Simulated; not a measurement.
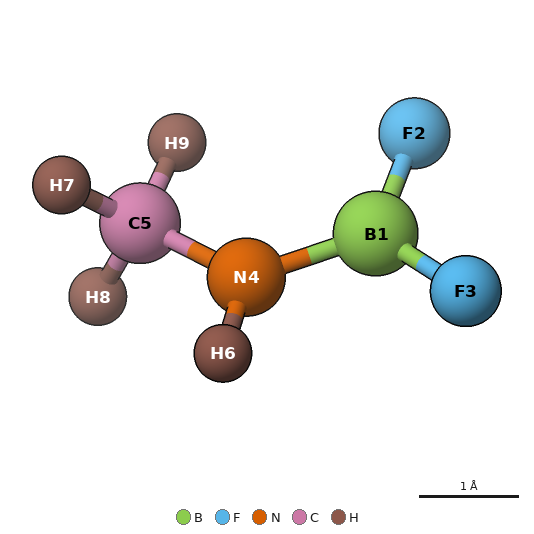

Orthographic view with a scale bar. The computed structure is the end point of a PBE0-D4/def2-TZVP optimisation.

Give an XYZ file in the frame of the picture: x to the right, y up, z towards the viewer, origin at the mean of the atomic positions.

```xyz
9
CH4BF2N
B    1.34   0.04   0.35
F    1.73   1.06  -0.40
F    2.25  -0.55   1.12
N    0.02  -0.41   0.35
C   -1.07   0.14  -0.43
H   -0.22  -1.18   0.95
H   -1.87   0.53   0.21
H   -1.50  -0.60  -1.10
H   -0.69   0.97  -1.04
```

Cost: the PBE0-D4/def2-TZVP relaxation behind this (9 atoms in its input) took 13 s of wall time on 4 threads of Arm Neoverse V1. The host was shared, and the program was a development build.
